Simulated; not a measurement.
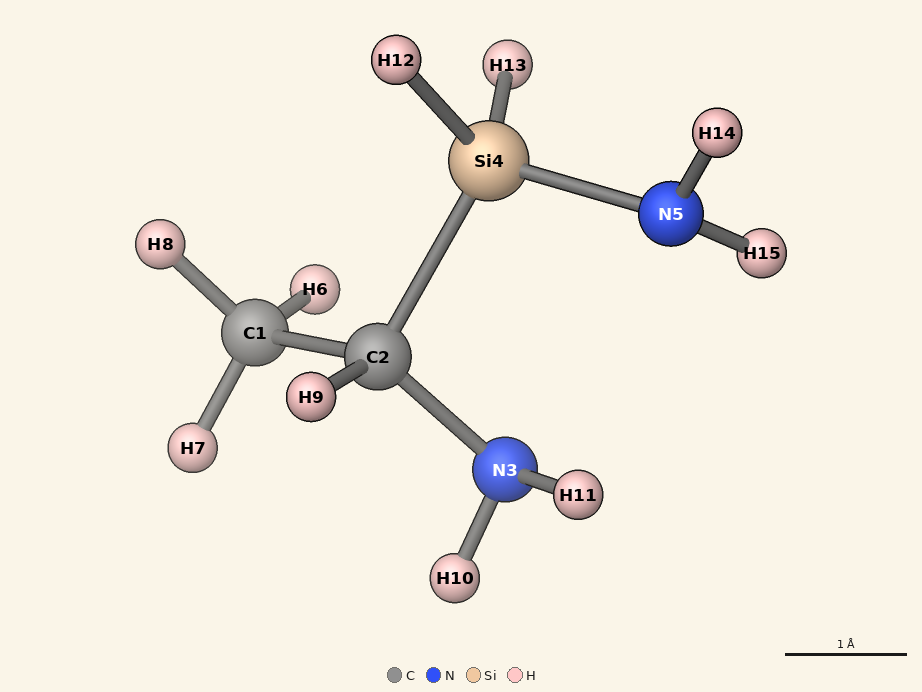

Orthographic view. Atoms fade into the background with distance from the viewer. The computed structure is the end point of a PBE-D4/def2-SVP optimisation. No frequency run is at hand to confirm it as a minimum.

Write a MOL file (V2000) with the atoms in numerical order, bonds sorted by atom number with the orders drawn, and coordinates in the frame of the picture: x right, y up, z towards the viewer, origin at the mean position.

```
C2H10N2Si
                    3D

 15 14  0  0  0  0  0  0  0  0999 V2000
   -1.5800   -0.2700   -1.0900 C   0  0  0  0  0  0  0  0  0  0  0  0
   -0.5700   -0.4700    0.0400 C   0  0  1  0  0  0  0  0  0  0  0  0
    0.4900   -1.4100   -0.3900 N   0  0  0  0  0  0  0  0  0  0  0  0
    0.3500    1.1500    0.4600 Si  0  0  0  0  0  4  0  0  0  0  0  0
    1.8600    0.7100    1.2500 N   0  0  0  0  0  0  0  0  0  0  0  0
   -1.0900    0.0800   -2.0100 H   0  0  0  0  0  0  0  0  0  0  0  0
   -2.1000   -1.2300   -1.3300 H   0  0  0  0  0  0  0  0  0  0  0  0
   -2.3700    0.4600   -0.8000 H   0  0  0  0  0  0  0  0  0  0  0  0
   -1.1200   -0.8100    0.9500 H   0  0  0  0  0  0  0  0  0  0  0  0
    0.0700   -2.3100   -0.6800 H   0  0  0  0  0  0  0  0  0  0  0  0
    1.0900   -1.6200    0.4100 H   0  0  0  0  0  0  0  0  0  0  0  0
   -0.4100    1.9900    1.4500 H   0  0  0  0  0  0  0  0  0  0  0  0
    0.5100    1.9500   -0.8200 H   0  0  0  0  0  0  0  0  0  0  0  0
    2.2500    1.3800    1.9200 H   0  0  0  0  0  0  0  0  0  0  0  0
    2.6100    0.3800    0.6300 H   0  0  0  0  0  0  0  0  0  0  0  0
  1  2  1  0
  1  6  1  0
  1  7  1  0
  1  8  1  0
  2  3  1  0
  2  4  1  0
  2  9  1  0
  3 10  1  0
  3 11  1  0
  4  5  1  0
  4 12  1  0
  4 13  1  0
  5 14  1  0
  5 15  1  0
M  END
```

Cost: the calculation behind this (15 atoms in its input) needed 12 s (wall time) on 4 threads of Arm Neoverse V2. The command was `dft run in.yaml --threads 4 --pin off --events-out ev --progress --plain --max-ram 10444MiB`. The host was shared with other jobs. The program was a development build.
